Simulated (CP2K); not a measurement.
# CHF3 (trifluoromethane) at PM6

Aim: the energy difference between two shapes of CHF3 (trifluoromethane) at PM6, from 2 runs. The job is set up through an ASE script.

The results are computed with CP2K 2026.2.

### Step 1. The system as given

CHF3 has 5 atoms, charge 0, and is taken as a singlet. SMILES: `FC(F)F`. The coordinates come from a GFN2-xTB relaxation.

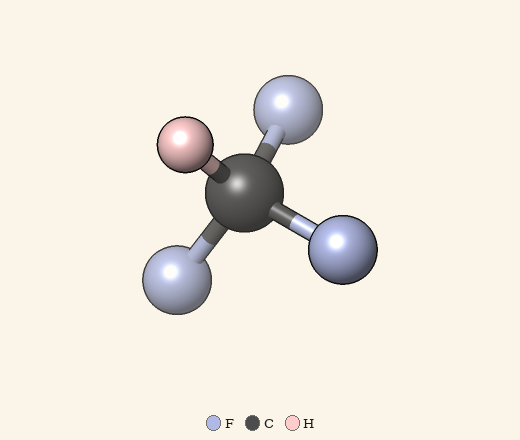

The structure, seen from a chosen angle (fluorine light blue, carbon dark grey, hydrogen pink).

### Step 2. Energy and gradient at PM6

molecule.xyz

```xyz
5

F     -0.667670    -0.332390     1.075060
C      0.018950     0.054610     0.006800
F      1.042420    -0.774930    -0.157420
F     -0.771270    -0.038770    -1.056390
H      0.377570     1.091490     0.131950
```

calc.py

```python
import numpy as np
from ase.io import read
from ase.calculators.cp2k import CP2K

atoms = read("molecule.xyz")
atoms.set_cell([9.8, 9.9, 10.1])
atoms.center()
cp2k_input = """
&FORCE_EVAL
  METHOD Quickstep
  &DFT
    CHARGE 0
    MULTIPLICITY 1
    &QS
      METHOD PM6
      EPS_DEFAULT 1.0E-10
      &SE
        &COULOMB
          CUTOFF [angstrom] 50
          RC_RANGE [angstrom] 0
        &END COULOMB
        &EXCHANGE
          CUTOFF [angstrom] 50
          RC_RANGE [angstrom] 0
        &END EXCHANGE
      &END SE
    &END QS
    &POISSON
      PERIODIC NONE
      POISSON_SOLVER ANALYTIC
    &END POISSON
    &SCF
      SCF_GUESS ATOMIC
      EPS_SCF 1.0E-07
      MAX_SCF 80
      ADDED_MOS 4
      &DIAGONALIZATION
        ALGORITHM STANDARD
      &END DIAGONALIZATION
      &MIXING
        METHOD DIRECT_P_MIXING
        ALPHA 0.4
      &END MIXING
    &END SCF
    &PRINT
      &MOMENTS
        PERIODIC F
        REFERENCE COM
        MAX_MOMENT 1
      &END MOMENTS
      &MO ON
        ENERGIES T
        OCCUPATION_NUMBERS T
        NDIGITS 6
        &EACH
          QS_SCF 0
        &END EACH
        ADD_LAST NUMERIC
      &END MO
      &HIRSHFELD OFF
      &END HIRSHFELD
    &END PRINT
  &END DFT
  &SUBSYS
  &END SUBSYS
&END FORCE_EVAL
"""
calculator = CP2K(command="cp2k.psmp -s", label="mol", inp=cp2k_input, basis_set=None, basis_set_file=None, potential_file=None, pseudo_potential=None, xc=None, cutoff=None, max_scf=None, charge=None, uks=False,
            force_eval_method=None, print_level="LOW", poisson_solver=None, stress_tensor=False)
atoms.calc = calculator
e = atoms.get_potential_energy()
f = atoms.get_forces()
print(f"energy = {e:.6f} eV")
print("forces (eV/angstrom):")
for s, v in zip(atoms.get_chemical_symbols(), f):
    print(f"{s:2s} {v[0]:10.5f} {v[1]:10.5f} {v[2]:10.5f}")
```

Launch:

```bash
$ OMP_NUM_THREADS=1 python calc.py
```

Log:

```text
energy = -1550.016477 eV
forces (eV/angstrom):
F    -0.31248   -0.64500    0.10174
C     0.52072    1.52512    0.16943
F    -0.03807   -0.71496   -0.09617
F    -0.31940   -0.59640   -0.22783
H     0.14923    0.43124    0.05282
```

mol.out, cut to the lines that bear on the results:

```text
CP2K| version string:                                       CP2K version 2026.2
[...]
 GLOBAL| Method name                                                        CP2K
[...]
 GLOBAL| Run type                                                   ENERGY_FORCE
[...]
 *** WARNING in qs_kind_types.F:2264 :: Information provided in the input ***
 *** file regarding BASIS for KIND <F> will be ignored!                   ***
 *** WARNING in qs_kind_types.F:2264 :: Information provided in the input ***
 *** file regarding BASIS for KIND <C> will be ignored!                   ***
 *** WARNING in qs_kind_types.F:2264 :: Information provided in the input ***
 *** file regarding BASIS for KIND <H> will be ignored!                   ***
[...]
  *** SCF run converged in    23 steps ***
[...]
 SE_DIPOLE| Moment [Debye]         -0.53057594      -1.53198787      -0.18690211
 SE_DIPOLE| Derivative [a.u.]       0.00000000       0.00000000       0.00000000
 ENERGY| Total FORCE_EVAL ( QS ) energy [hartree]            -56.962059905472493
[...]
```

Wall time 0.89 s (1 thread of Arm Neoverse V1, shared host).

### Step 3. The distorted shape at the same level

molecule.xyz

```xyz
5

F     -0.654860    -0.329466     1.107044
C      0.031666     0.053822    -0.001521
F      1.074540    -0.791691    -0.183126
F     -0.751752    -0.015802    -1.090829
H      0.369910     1.088649     0.159222
```

run.py

```python
import numpy as np
from ase.io import read
from ase.calculators.cp2k import CP2K

atoms = read("molecule.xyz")
atoms.set_cell([9.8, 9.9, 10.2])
atoms.center()
template = """
&FORCE_EVAL
   METHOD Quickstep
   &DFT
      &QS
         METHOD PM6
         EPS_DEFAULT 1.0E-10
         &SE
            &COULOMB
               CUTOFF [angstrom] 50
               RC_RANGE [angstrom] 0
            &END COULOMB
            &EXCHANGE
               CUTOFF [angstrom] 50
               RC_RANGE [angstrom] 0
            &END EXCHANGE
         &END SE
      &END QS
      &POISSON
         PERIODIC NONE
         POISSON_SOLVER ANALYTIC
      &END POISSON
      &SCF
         SCF_GUESS ATOMIC
         EPS_SCF 1.0E-07
         MAX_SCF 80
         ADDED_MOS 4
         &DIAGONALIZATION
            ALGORITHM STANDARD
         &END DIAGONALIZATION
         &MIXING
            METHOD DIRECT_P_MIXING
            ALPHA 0.4
         &END MIXING
      &END SCF
      # extra output
      &PRINT
         &MOMENTS
            PERIODIC F
            REFERENCE COM
            MAX_MOMENT 1
         &END MOMENTS
         &MO ON
            ENERGIES T
            OCCUPATION_NUMBERS T
            NDIGITS 6
            &EACH
               QS_SCF 0
            &END EACH
            ADD_LAST NUMERIC
         &END MO
         &HIRSHFELD OFF
         &END HIRSHFELD
      &END PRINT
   &END DFT
   &SUBSYS
   &END SUBSYS
&END FORCE_EVAL
"""
calc = CP2K(command="cp2k.psmp -s", label="molecule", inp=template, basis_set=None, basis_set_file=None, potential_file=None, pseudo_potential=None, xc=None, cutoff=None, max_scf=None, charge=None, uks=False,
            force_eval_method=None, print_level="LOW", poisson_solver=None, stress_tensor=False)
atoms.calc = calc
print("E / eV:", round(atoms.get_potential_energy(), 6))
forces = atoms.get_forces()
print(np.array2string(forces, precision=5, suppress_small=True))
print("largest force / (eV/A): %.4f" % np.linalg.norm(forces, axis=1).max())
```

Launch:

```bash
$ OMP_NUM_THREADS=1 python run.py
```

Log:

```text
E / eV: -1549.950223
[[ 0.40272 -0.42041 -1.36468]
 [ 0.37079  0.47692  0.5131 ]
 [-1.24786  0.2243   0.16064]
 [ 0.19423 -0.66822  0.74142]
 [ 0.28012  0.38742 -0.05048]]
largest force / (eV/A): 1.4837
```

molecule.out, cut to the lines that bear on the results:

```text
CP2K| version string:                                       CP2K version 2026.2
[...]
 GLOBAL| Method name                                                        CP2K
[...]
 GLOBAL| Run type                                                   ENERGY_FORCE
[...]
 *** WARNING in qs_kind_types.F:2264 :: Information provided in the input ***
 *** file regarding BASIS for KIND <F> will be ignored!                   ***
 *** WARNING in qs_kind_types.F:2264 :: Information provided in the input ***
 *** file regarding BASIS for KIND <C> will be ignored!                   ***
 *** WARNING in qs_kind_types.F:2264 :: Information provided in the input ***
 *** file regarding BASIS for KIND <H> will be ignored!                   ***
[...]
  *** SCF run converged in    19 steps ***
[...]
 SE_DIPOLE| Moment [Debye]         -0.49314952      -1.52117882      -0.16244451
 SE_DIPOLE| Derivative [a.u.]       0.00000000       0.00000000       0.00000000
 ENERGY| Total FORCE_EVAL ( QS ) energy [hartree]            -56.959625108457118
[...]
```

Run time: 0.91 s. Hardware: 1 thread of Arm Neoverse V1, shared host.

### Step 4. Summary of results

At PM6:

| quantity | value |
| --- | --- |
| first shape: total energy | -56.96206 Eh |
| first shape: dipole moment | 1.63 D |
| first shape: HOMO energy | -14.25 eV |
| first shape: LUMO energy | 1.80 eV |
| first shape: HOMO–LUMO gap | 16.05 eV |
| first shape: heat of formation | -160.7 kcal/mol |
| distorted shape: total energy | -56.95963 Eh |
| distorted shape: dipole moment | 1.61 D |
| distorted shape: HOMO energy | -14.29 eV |
| distorted shape: LUMO energy | 1.50 eV |
| distorted shape: HOMO–LUMO gap | 15.79 eV |
| distorted shape: heat of formation | -159.2 kcal/mol |
| energy change with the atoms displaced | 0.066 eV |

**Reading.** With the atoms displaced the energy rises by 0.07 eV (1.5 kcal/mol). The first shape isn't relaxed at this level, so the change isn't measured from a minimum.
